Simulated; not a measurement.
## Electronic structure of CH5FSi2 (SMILES F[SiH]=C[SiH3]) in real space

Input

```
crystal:
  periodic: [false, false, false]
  atoms:
    - { symbol: F, position_ang: [0.86216, 0.09473, -2.36871] }
    - { symbol: Si, position_ang: [1.04969, 0.99202, -1.04295] }
    - { symbol: C, position_ang: [0.24305, 0.56227, 0.45557] }
    - { symbol: Si, position_ang: [-0.88645, -0.91319, 0.72677] }
    - { symbol: H, position_ang: [1.93514, 2.02173, -1.53637] }
    - { symbol: H, position_ang: [0.40913, 1.20659, 1.30697] }
    - { symbol: H, position_ang: [-2.07331, -0.87311, -0.14128] }
    - { symbol: H, position_ang: [-0.20156, -2.19097, 0.47595] }
    - { symbol: H, position_ang: [-1.33784, -0.90007, 2.12404] }
basis:
  gaussian: { orbitals: cc-pVDZ }
hamiltonian:
  xc: pbe
relax:
  f_tol: 0.015
  max_steps: 40
output:
  orbitals: {}
```

Run with:

```sh
dft run input.yaml --threads 1 --pin off --max-ram 2048MiB --backend cpu --events-out ev --progress --plain --runs-dir out
```

The fields are those of the relaxed geometry.

The calculation used RKS PBE/cc-pVDZ.

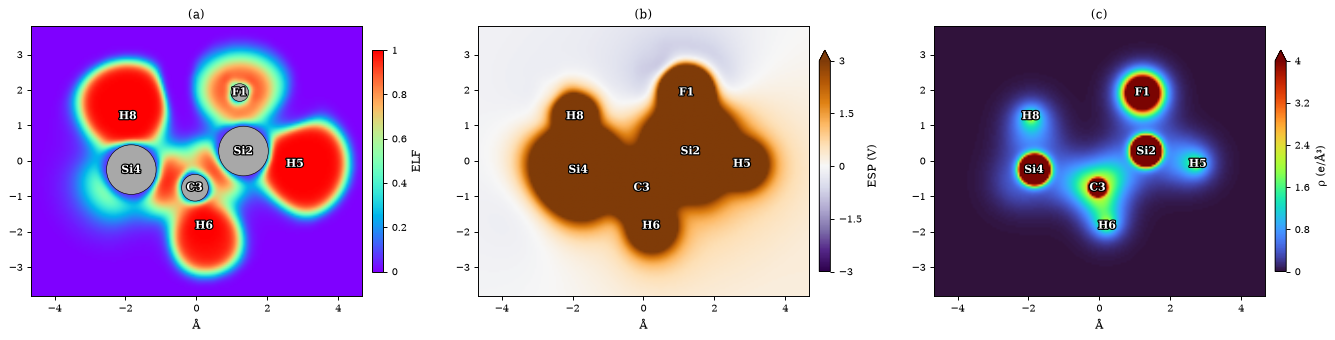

Figure 1. (a) ELF; (b) molecular electrostatic potential; (c) total electron density on the plane of atoms Si2, C3 and Si4. Grey discs cover the atomic cores in the ELF map.

Read the bonding off the picture.

Atoms in the plane: F, Si, C and H.
Si–F (1.65 Å): the density is about 0.89 e/Å³ at the midpoint; the ELF peaks at about 0.80 in the valence shell of F, 0.6 Å from its nucleus, and is about 0.45 at the midpoint.
C–Si (1.72 Å): ρ at the midpoint is about 1.1 e/Å³; the ELF peaks at about 0.90 between the atoms, as expected for a covalent bond.
C–H (1.11 Å): ρ is about 1.8 e/Å³ halfway; the ELF climbs to about 1 towards the hydrogen, as it does in any bond to H (a covalent bond by its length).
C–Si (1.87 Å): the density is about 0.87 e/Å³ at the midpoint; the ELF peaks at about 0.95 between the atoms (a covalent bond).
Si–H (1.50 Å): ρ is about 0.75 e/Å³ halfway; the ELF climbs to about 1 towards the hydrogen.
The ELF also peaks beside F1, away from the bonds: lone-pair regions.
In this plane, outside the dense part of the molecule, the potential is most negative (−0.8 V) near F1.

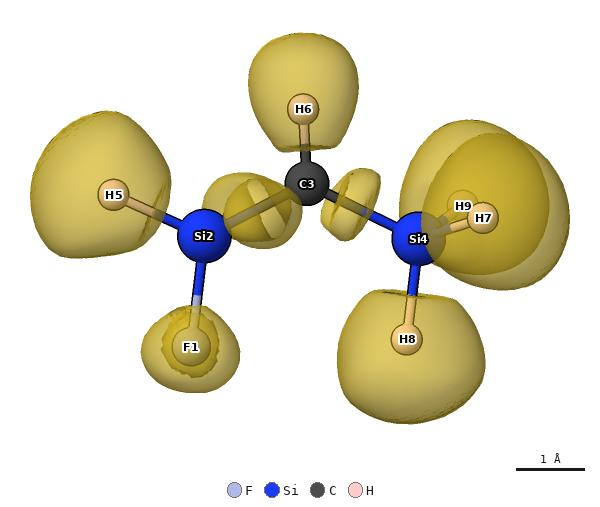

Figure 2. Isosurface of the electron localisation function at 0.8 (yellow), seen across its widest extent. Core shells and regions of very low density are left out.

What do the ELF domains correspond to?

At this value the surface marks out two regions between bonded C–Si atoms (shared pairs), five regions around hydrogen nuclei and one region wrapped around F (its lone pairs, merged into a ring or cap).

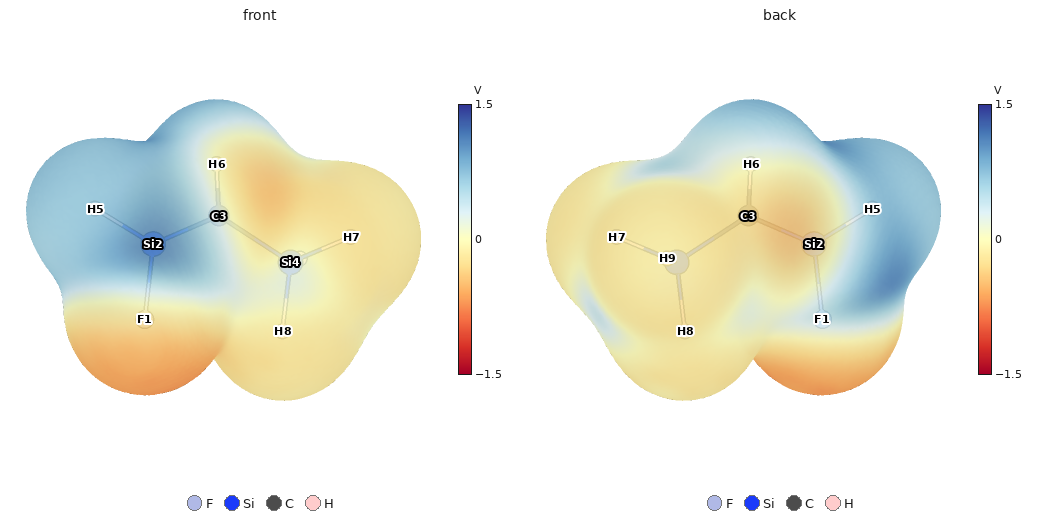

Figure 3. The electrostatic potential painted on the density surface at 0.001 e/bohr³, seen from the front and from behind; red is negative and blue positive.

Where is the surface potential most negative and most positive?

The most negative region (about −0.7 V) lies over F1, the most positive (about +1.1 V) over Si2.

Cost: the PBE/cc-pVDZ relaxation behind this (9 atoms in its input) needed 60 s (wall time) on one thread of Arm Neoverse V1. The host was shared, and the program was a development build.
